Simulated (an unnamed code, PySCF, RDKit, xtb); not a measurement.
**TiBr2F2: ranking a sample of isomers**

Which of a sample of isomers of TiBr2F2 is the most stable in the gas at 298.15 K, and what are its properties? The sample is small against all isomers, and the most stable one of this formula need not be in it. One structure proposed beforehand is put among the starts (marked given), to see whether the search confirms or beats it.

The funnel: GFN2-xTB relaxations, single points with a density functional, relaxations at PBE0-D4/def2-SVP, harmonic vibrations (at GFN2-xTB), and a last energy at a higher level. All values are calculated.

1 further run of the same task is left out (set aside as unsound or not needed).

**1. Candidates**

Isomers were drawn by moving bonds and hydrogen atoms under normal valences; this is a sample, not all of them. O–O, O–halogen and N–halogen bonds and N–N–N chains are not drawn. That gives 1 candidate.

| label | SMILES | spin |
| --- | --- | --- |
| c389 | [F][Ti]([F])([Br])[Br] | singlet |

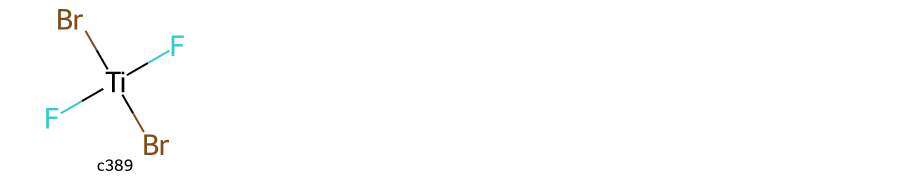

Structural formulas of the candidates.

Candidates are built by distance geometry, with a force field where one applies, in up to four conformers (letters a to d). 6 more come from a given structure, shaken or with two atoms exchanged.

**2. First filter: tight binding**

All 8 starts are relaxed the same way. One of them, c419 (given structure shaken), in full:

File start.xyz:

```xyz
5
c419
Br    -2.527741    -0.521294    -0.783486
Br     0.064591     2.419253    -1.056980
F     -0.072288    -0.293934     1.425611
F      1.290752    -0.937923    -0.753498
Ti     0.579894    -0.065040     0.188465
```

Started as:

```
$ xtb start.xyz --gfn 2 --opt
```

The program printed (excerpt; [...] marks lines left out):

```text
* xtb version 6.7.1
[...]
          :  # basis functions                  38          :
[...]
          :  # electrons                        32          :
[...]
          :  Hamiltonian                  GFN2-xTB          :
[...]
          :  net charge                          0          :
          :  unpaired electrons                  0          :
[...]
   *** convergence criteria satisfied after 25 iterations ***
[...]
   *** GEOMETRY OPTIMIZATION CONVERGED AFTER 20 ITERATIONS ***
[...]
   *** convergence criteria satisfied after 3 iterations ***
[...]
         ::                     SUMMARY                     ::
         :::::::::::::::::::::::::::::::::::::::::::::::::::::
         :: total energy             -19.574867395907 Eh    ::
         :: gradient norm              0.000171101031 Eh/a0 ::
         :: HOMO-LUMO gap              2.592765355735 eV    ::
         ::.................................................::
         :: SCC energy               -19.626371132337 Eh    ::
         :: -> isotropic ES            0.070765109087 Eh    ::
         :: -> anisotropic ES         -0.008734280795 Eh    ::
         :: -> anisotropic XC         -0.019975751684 Eh    ::
         :: -> dispersion             -0.003943887246 Eh    ::
         :: repulsion energy           0.051503736430 Eh    ::
         :: add. restraining           0.000000000000 Eh    ::
         :: total charge               0.000000000000 e     ::
         :::::::::::::::::::::::::::::::::::::::::::::::::::::
[...]
        16        2.0000           -0.4580482             -12.4641 (HOMO)
        17                         -0.3627658              -9.8714 (LUMO)
[...]
     #   Z          covCN         q      C6AA      α(0)
     1  35          0.798    -0.167   189.280    22.181
     2  35          0.798    -0.167   189.285    22.182
     3   9          0.664    -0.403    13.580     4.350
     4   9          0.664    -0.403    13.581     4.350
     5  22          2.897     1.140   101.621    24.617
[...]
     #   Z sym  total        # sym  WBO       # sym  WBO       # sym  WBO
 ---------------------------------------------------------------------------
     1  35      1.375 --     5      1.246
     2  35      1.374 --     5      1.246
     3   9      1.056 --     5      0.959
     4   9      1.056 --     5      0.959
     5  22      4.410 --     1      1.246     2      1.246     3      0.959
                             4      0.959
 ---------------------------------------------------------------------------
[...]
molecular dipole:
                 x           y           z       tot (Debye)
 q only:       -0.191       0.154      -0.143
   full:        1.103      -0.900       0.819       4.175
molecular quadrupole (traceless):
[...]
          | TOTAL ENERGY              -19.574867395907 Eh   |
          | GRADIENT NORM               0.000171101031 Eh/α |
          | HOMO-LUMO GAP               2.592765355735 eV   |
           -------------------------------------------------
[...]
```

**3. Distinct minima at GFN2-xTB**

7 of the 8 relaxations converged; 6 ended on a minimum already found. 1 distinct structure remains:

| label | start | SMILES after | spin | energy (kcal/mol) |
| --- | --- | --- | --- | --- |
| c389a | given | [F][Ti]([F])([Br])[Br] | singlet | 0.0 |

**4. Screening with a density functional**

A choice of the minima (the low ones first, few conformers of a pattern, up to a cap) and the lowest that fell apart get a single point at r2SCAN-D4/def2-SVP on the tight-binding geometry, and one at HF/STO-3G for comparison. The lowest singlets are also tried as triplets at the same geometry (label ending in t). The first, c389a:

File input.yaml:

```yaml
crystal:
  periodic: [false, false, false]
  atoms:
    - {symbol: Br, position_ang: [-1.862778, -0.736991, -0.860669]}
    - {symbol: Br, position_ang: [0.399407, 2.102133, -0.358423]}
    - {symbol: F, position_ang: [-0.039219, -0.294271, 1.793161]}
    - {symbol: F, position_ang: [1.376530, -0.973732, -0.741801]}
    - {symbol: Ti, position_ang: [0.175859, -0.170740, 0.126332]}
basis:
  gaussian:
    orbitals: def2-SVP
total_charge: 0
hamiltonian:
  xc: r2scan
  dispersion: d4
scf:
  lower_state_search: off
output: {orbitals: {seedname: orbitals}}
```

Started as:

```
$ dft run input.yaml --threads 2 --pin off --max-ram 5220MiB --events-out events.jsonl --progress --plain --runs-dir runs
```

The program printed (excerpt; [...] marks lines left out):

```text
Warning: RAYON_NUM_THREADS=2 ignored (pool sized by the plan → 2); use --threads N
Functional definition: r2SCAN
  name "r2SCAN"
[...]
1366 factors; their error is unknown
[...]
mean field -168621.98769147 eV, -6196.7437515730 hartree, gradient 3.5e-6 eV, S^2 0.000000; 0 other end points of the search recorded, 0 dependent functions left out
reference -168621.98773413 eV, -6196.7437531407 hartree; 55, 55 occupied and 68, 68 virtual orbitals, 1366 factors
Total energy: -168622.02517166 eV, -6196.7451289449 hartree
Checks for a lower state left out: stability, starts, cluster_reference, orbital_swaps, neighbouring_geometries, increment
```

It took 2.7 s on 2 threads of Arm Neoverse V2, shared host.

Relative energies in kcal/mol, each column from its lowest structure that stays in one piece:

| label | SMILES | spin | GFN2-xTB | HF/STO-3G | r2SCAN-D4/def2-SVP |
| --- | --- | --- | --- | --- | --- |
| c389a | [F][Ti]([F])([Br])[Br] | singlet | 0.0 | 0.0 | 0.0 |
| c389at | [F][Ti]([F])([Br])[Br] | triplet | – | – | 78.4 |

**5. Relaxing the best candidates**

2 candidates are relaxed at PBE0-D4/def2-SVP (chosen among the lowest in one piece, with other spins of them). The first, c389a:

input.yaml: that of step 4 with these lines changed.

```diff
@@ -9,10 +9,5 @@
 basis:
-  gaussian:
-    orbitals: def2-SVP
-total_charge: 0
-hamiltonian:
-  xc: r2scan
-  dispersion: d4
-scf:
-  lower_state_search: off
-output: {orbitals: {seedname: orbitals}}
+  gaussian: {orbitals: def2-SVP}
+hamiltonian: {xc: {name: PBE0}, dispersion: d4}
+scf: {lower_state_search: "off"}
+relax: {f_tol: 0.006}
```

Started as:

```
$ dft run input.yaml --threads 2 --pin off --max-ram 5220MiB --events-out events.jsonl --progress --plain --runs-dir runs
```

The program printed (excerpt; [...] marks lines left out):

```text
Warning: RAYON_NUM_THREADS=2 ignored (pool sized by the plan → 2); use --threads N
[...]
Functional definition: PBE0
  name "PBE0"
[...]
1328 factors; integrals over basis functions are off by at most 3.0e-4 eV
[...]
mean field -168597.83513795 eV, -6195.8561616025 hartree, gradient 3.6e-6 eV, S^2 0.000000; 0 other end points of the search recorded, 0 dependent functions left out
[...]
reference -168597.83521260 eV, -6195.8561643458 hartree; 55, 55 occupied and 68, 68 virtual orbitals, 1328 factors
relax step   1: F+E_penalty+E_count = -168597.98475413 eV  Δ(F+E_penalty+E_count) = +0.000e0 eV  max|allowed force component| = 1.650e0 eV/Å  Δτ_max = 0.0000 Å  (17 SCF iters, accepted)
[...]
relax step   5: F+E_penalty+E_count = -168598.16751761 eV  Δ(F+E_penalty+E_count) = -8.003e-5 eV  max|allowed force component| = 9.070e-3 eV/Å  Δτ_max = 0.0045 Å  (16 SCF iters, accepted)
[...]
relax step   6: F+E_penalty+E_count = -168598.16752315 eV  Δ(F+E_penalty+E_count) = -5.537e-6 eV  max|allowed force component| = 1.348e-3 eV/Å  Δτ_max = 0.0011 Å  (15 SCF iters, accepted)
Total energy: -168598.16759727 eV, -6195.8683792571 hartree
Atom 0 at    -1.914880    -0.773055    -0.880540 Å, force    -0.001109     0.000261     0.000327 eV/Å
Atom 1 at     0.424439     2.163607    -0.360308 Å, force     0.000212     0.000519    -0.001038 eV/Å
Atom 2 at     0.059789    -0.365804     1.756086 Å, force    -0.000881    -0.001006     0.000743 eV/Å
Atom 3 at     1.384859    -1.003102    -0.617775 Å, force     0.001348     0.000437    -0.000333 eV/Å
Atom 4 at     0.095592    -0.095247     0.061137 Å, force     0.000429    -0.000211     0.000301 eV/Å
Dipole moment:    -0.033641     0.031607    -0.027264 e Å
Checks for a lower state left out: stability, starts, cluster_reference, orbital_swaps, neighbouring_geometries, increment
```

Run time: 24 s. Hardware: 2 threads of Arm Neoverse V2, shared host.

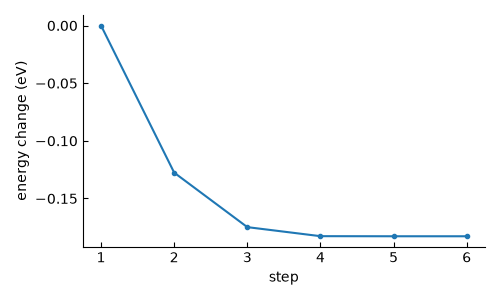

Energy along the run, all evaluated steps.

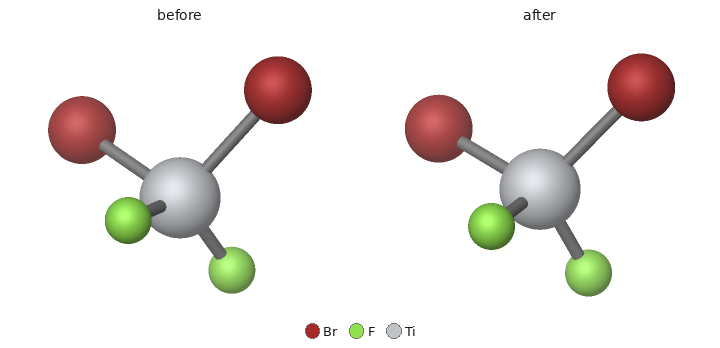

Before and after, at one scale.

After the run. Bond lengths: Br1–Ti5 2.321 Å, Br2–Ti5 2.321 Å, F3–Ti5 1.717 Å, F4–Ti5 1.717 Å. Angles: Br1–Ti5–Br2 109.5°, Br1–Ti5–F3 109.7°, Br1–Ti5–F4 109.6°, Br2–Ti5–F3 109.6°, Br2–Ti5–F4 109.7°, F3–Ti5–F4 108.8°.

**6. The relaxed candidates**

| label | spin | r2SCAN-D4/def2-SVP (kcal/mol) | PBE0-D4/def2-SVP, relaxed (kcal/mol) | time |
| --- | --- | --- | --- | --- |
| c389a | singlet | 0.0 | 0.0 | 24 s |
| c389at | triplet | 78.4 | 47.1 | 95 s |

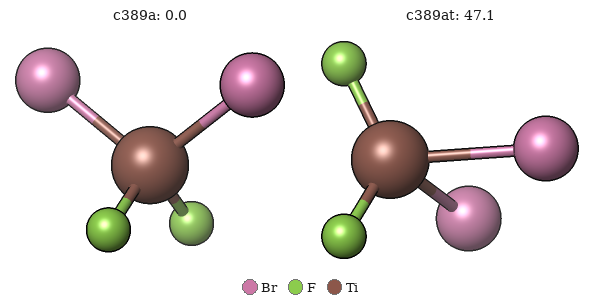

The relaxed structures, with energies at PBE0-D4/def2-SVP in kcal/mol.

**7. Are they minima? Harmonic frequencies**

The lowest few in one piece go on as finalists. In this search the thermal terms come from GFN2-xTB at its own nearest minimum. The first, c389a:

File start.xyz:

```xyz
5
c389a
Br    -1.914880    -0.773055    -0.880540
Br     0.424439     2.163607    -0.360308
F      0.059789    -0.365804     1.756086
F      1.384859    -1.003102    -0.617775
Ti     0.095592    -0.095247     0.061137
```

Started as:

```
$ xtb start.xyz --gfn 2 --ohess tight
```

The program printed (excerpt; [...] marks lines left out):

```text
* xtb version 6.7.1
[...]
          :  # basis functions                  38          :
[...]
          :  # electrons                        32          :
[...]
          :  Hamiltonian                  GFN2-xTB          :
[...]
          :  net charge                          0          :
          :  unpaired electrons                  0          :
[...]
   *** convergence criteria satisfied after 12 iterations ***
[...]
   *** GEOMETRY OPTIMIZATION CONVERGED AFTER 7 ITERATIONS ***
[...]
   *** convergence criteria satisfied after 3 iterations ***
[...]
         ::                     SUMMARY                     ::
         :::::::::::::::::::::::::::::::::::::::::::::::::::::
         :: total energy             -19.574867473831 Eh    ::
         :: gradient norm              0.000110044110 Eh/a0 ::
         :: HOMO-LUMO gap              2.592405337080 eV    ::
         ::.................................................::
         :: SCC energy               -19.626381402780 Eh    ::
         :: -> isotropic ES            0.070754886556 Eh    ::
         :: -> anisotropic ES         -0.008733068819 Eh    ::
         :: -> anisotropic XC         -0.019973146425 Eh    ::
         :: -> dispersion             -0.003943832091 Eh    ::
         :: repulsion energy           0.051513928949 Eh    ::
         :: add. restraining           0.000000000000 Eh    ::
         :: total charge               0.000000000000 e     ::
         :::::::::::::::::::::::::::::::::::::::::::::::::::::
[...]
        16        2.0000           -0.4580329             -12.4637 (HOMO)
        17                         -0.3627638              -9.8713 (LUMO)
[...]
     #   Z          covCN         q      C6AA      α(0)
     1  35          0.798    -0.167   189.284    22.181
     2  35          0.798    -0.167   189.284    22.182
     3   9          0.664    -0.403    13.580     4.350
     4   9          0.664    -0.403    13.580     4.350
     5  22          2.897     1.140   101.621    24.617
[...]
          | TOTAL ENERGY              -19.574867473831 Eh   |
          | TOTAL ENTHALPY            -19.560699735392 Eh   |
          | TOTAL FREE ENERGY         -19.602881197062 Eh   |
          | GRADIENT NORM               0.000110040173 Eh/α |
[...]
```

**8. Zero-point energy and free-energy terms**

As xtb prints them, at 298.15 K, with its own treatment of low modes:

| label | SMILES | spin | lowest mode (cm⁻¹) | zero-point (kcal/mol) | G − E (kcal/mol) |
| --- | --- | --- | --- | --- | --- |
| c389a | [F][Ti]([F])([Br])[Br] | singlet | 92 | 3.8 | -17.6 |
| c389at | [F][Ti]([F])([Br])[Br] ‡ | triplet | 75 | 3.2 | -18.8 |

‡ marks the bonded skeleton alone, with all bonds drawn single: no Lewis structure was assigned that passes a check against the bond lengths.

**9. Last filter: a higher level**

Each finalist gets a single point at CCSD(T)/def2-SVP + MP2/def2-TZVPP - MP2/def2-SVP.

c389a, CCSD(T)/def2-SVP:

File input.yaml:

```yaml
crystal:
  periodic: [false, false, false]
  atoms:
    - {symbol: Br, position_ang: [-1.914880, -0.773055, -0.880540]}
    - {symbol: Br, position_ang: [0.424439, 2.163607, -0.360308]}
    - {symbol: F, position_ang: [0.059789, -0.365804, 1.756086]}
    - {symbol: F, position_ang: [1.384859, -1.003102, -0.617775]}
    - {symbol: Ti, position_ang: [0.095592, -0.095247, 0.061137]}
basis:
  gaussian: {orbitals: def2-SVP}
correlation: {method: ccsd_t, frozen_orbitals: {F: 1, Br: 9, Ti: 5}}
```

Started as:

```
$ dft run input.yaml --threads 2 --pin off --max-ram 5220MiB --events-out events.jsonl --progress --plain --runs-dir runs
```

The program printed (excerpt; [...] marks lines left out):

```text
Warning: RAYON_NUM_THREADS=2 ignored (pool sized by the plan → 2); use --threads N
Functional definition: HF
  name "HF"
[...]
1214 factors; integrals over basis functions are off by at most 1.2e-3 eV
[...]
mean field -168477.99478779 eV, -6191.4521099647 hartree, gradient 2.6e-6 eV, S^2 0.000000; 0 other end points of the search recorded, 0 dependent functions left out
25 core orbitals not correlated: weight in the atoms' cores, before any rotation towards them, 1.000 or more for the frozen orbitals, at most 0.000 for the correlated occupied ones
reference -168477.99478779 eV, -6191.4521099647 hartree; 30, 30 occupied and 68, 68 virtual orbitals, 1214 factors
second order -31.55285319 eV of doubles, -0.00000000 eV of singles
cycle   1  -29.62526232 eV  change     1.9e0 eV  update   2.8e-1
[...]
cycle  12  -31.06790794 eV  change    5.4e-5 eV  update   2.1e-5
perturbative correction -1.25867625 eV, -0.0462554991 hartree
Total energy: -168510.32137198 eV, -6192.6400900221 hartree
```

It took 40 s on 2 threads of Arm Neoverse V2, shared host; peak memory 0.71 GiB.

**10. c389a at MP2/def2-TZVPP**

File input.yaml:

```yaml
crystal:
  periodic: [false, false, false]
  atoms:
    - symbol: Br
      position_ang: [-1.914880, -0.773055, -0.880540]
    - symbol: Br
      position_ang: [0.424439, 2.163607, -0.360308]
    - symbol: F
      position_ang: [0.059789, -0.365804, 1.756086]
    - symbol: F
      position_ang: [1.384859, -1.003102, -0.617775]
    - symbol: Ti
      position_ang: [0.095592, -0.095247, 0.061137]
basis:
  gaussian:
    orbitals: def2-TZVPP
correlation:
  method: mp2
  frozen_orbitals: {F: 1, Br: 9, Ti: 5}
```

Started as:

```
$ dft run input.yaml --threads 2 --pin off --max-ram 5220MiB --events-out events.jsonl --progress --plain --runs-dir runs
```

The program printed:

```text
Warning: RAYON_NUM_THREADS=2 ignored (pool sized by the plan → 2); use --threads N
Functional definition: HF
  name "HF"
  exchange = exact_x
  correlation = 0
1524 factors; integrals over basis functions are off by at most 6.3e-4 eV
mean field evaluation 1: about -168498.7457 eV, gradient 5.9e1 eV
mean field evaluation 2: about -168498.9106 eV, gradient 6.0e1 eV
mean field evaluation 4: about -168505.6372 eV, gradient 6.2e0 eV
mean field evaluation 8: about -168505.7470 eV, gradient 9.0e-1 eV
mean field evaluation 16: about -168505.7518 eV, gradient 2.9e-6 eV
mean field -168505.75181691 eV, -6192.4721619706 hartree, gradient 2.9e-6 eV, S^2 0.000000; 0 other end points of the search recorded, 0 dependent functions left out
25 core orbitals not correlated: weight in the atoms' cores, before any rotation towards them, 1.000 or more for the frozen orbitals, at most 0.000 for the correlated occupied ones
reference -168505.75181691 eV, -6192.4721619706 hartree; 30, 30 occupied and 167, 167 virtual orbitals, 1524 factors
second order -40.41733514 eV of doubles, -0.00000000 eV of singles
Total energy: -168546.16915205 eV, -6193.9574716412 hartree
```

It took 9.9 s on 2 threads of Arm Neoverse V2, shared host; peak memory 0.67 GiB.

**11. c389at at CCSD(T)/def2-SVP**

File input.yaml:

```yaml
crystal:
  periodic: [false, false, false]
  atoms:
    - {symbol: Br, position_ang: [-1.874797, -0.201883, -1.010849]}
    - {symbol: Br, position_ang: [-0.089892, 2.038307, -0.614440]}
    - {symbol: F, position_ang: [0.113147, -0.448200, 1.977491]}
    - {symbol: F, position_ang: [1.575746, -1.150347, -0.641175]}
    - {symbol: Ti, position_ang: [0.325594, -0.311480, 0.247573]}
basis:
  gaussian:
    orbitals: def2-SVP
magnetization:
  spin_polarized: true
  initial_magnetization: 2
correlation:
  method: ccsd_t
  frozen_orbitals: {F: 1, Br: 9, Ti: 5}
scf:
  omitted_lower_state_checks: [cluster_reference]
```

Started as:

```
$ dft run input.yaml --threads 2 --pin off --max-ram 5220MiB --events-out events.jsonl --progress --plain --runs-dir runs
```

The program printed (excerpt; [...] marks lines left out):

```text
Warning: RAYON_NUM_THREADS=2 ignored (pool sized by the plan → 2); use --threads N
Functional definition: HF
  name "HF"
[...]
1214 factors; integrals over basis functions are off by at most 1.2e-3 eV
[...]
mean field -168477.81392278 eV, -6191.4454632984 hartree, gradient 4.8e-6 eV, S^2 2.018798; 8 other end points of the search recorded, 0 dependent functions left out
25 core orbitals not correlated: weight in the atoms' cores, before any rotation towards them, 1.000 or more for the frozen orbitals, at most 0.000 for the correlated occupied ones
reference -168477.81392278 eV, -6191.4454632984 hartree; 31, 29 occupied and 67, 69 virtual orbitals, 1214 factors
second order -29.07447446 eV of doubles, -0.00000000 eV of singles
cycle   1  -28.63813492 eV  change    4.4e-1 eV  update   1.6e-1
[...]
cycle  13  -29.54259530 eV  change    2.4e-6 eV  update   5.3e-5
perturbative correction -0.76692002 eV, -0.0281837910 hartree
Total energy: -168508.12343811 eV, -6192.5593174421 hartree
Checks for a lower state left out: cluster_reference
```

Run time: 3.3 min. Hardware: 2 threads of Arm Neoverse V2, shared host; peak memory 1.9 GiB.

**12. Putting it together**

Energies in kcal/mol from c389a; G adds the thermal terms to the CCSD(T)/def2-SVP + MP2/def2-TZVPP - MP2/def2-SVP energy. The columns left of the relaxed level are at the tight-binding geometries.

| label | SMILES | spin | r2SCAN-D4/def2-SVP | PBE0-D4/def2-SVP | HF/def2-SVP | MP2/def2-SVP | CCSD(T)/def2-SVP + MP2/def2-TZVPP - MP2/def2-SVP | G | share at equilibrium | T1 |
| --- | --- | --- | --- | --- | --- | --- | --- | --- | --- | --- |
| c389a | [F][Ti]([F])([Br])[Br] | singlet | 0.0 | 0.0 | 0.0 | 0.0 | 0.0 | 0.0 | 100.0 % | 0.018 |
| c389at | [F][Ti]([F])([Br])[Br] ‡ | triplet | 78.4 | 47.1 | 4.2 | 61.3 | 53.9 | 52.7 | < 0.1 % | 0.016 |

‡ marks the bonded skeleton alone, with all bonds drawn single: no Lewis structure was assigned that passes a check against the bond lengths.

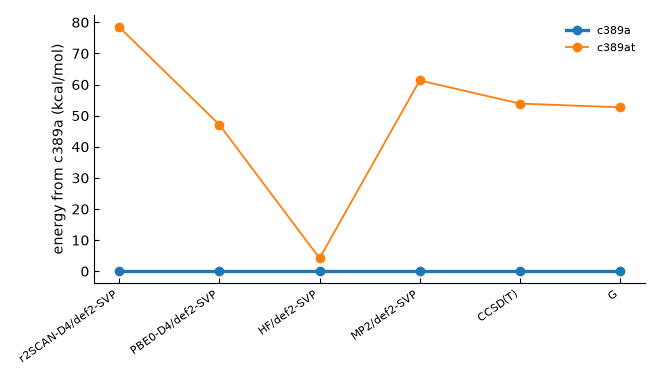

The finalists at each level, measured from c389a.

Lowest found: c389a, `[F][Ti]([F])([Br])[Br]`, a singlet. Bond lengths: Br1–Ti5 2.321 Å, Br2–Ti5 2.321 Å, F3–Ti5 1.717 Å, F4–Ti5 1.717 Å. Angles: Br1–Ti5–Br2 109.5°, Br1–Ti5–F3 109.7°, Br1–Ti5–F4 109.6°, Br2–Ti5–F3 109.6°, Br2–Ti5–F4 109.7°, F3–Ti5–F4 108.8°.

```xyz
5

Br   -1.9149   -0.7731   -0.8805
Br    0.4244    2.1636   -0.3603
F     0.0598   -0.3658    1.7561
F     1.3849   -1.0031   -0.6178
Ti    0.0956   -0.0952    0.0611
```

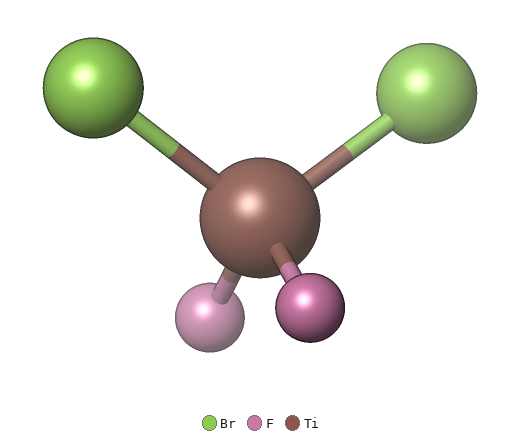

The lowest structure found, seen from a chosen angle (bromine green, fluorine pink, titanium brown).

[end of part 1 of 2]
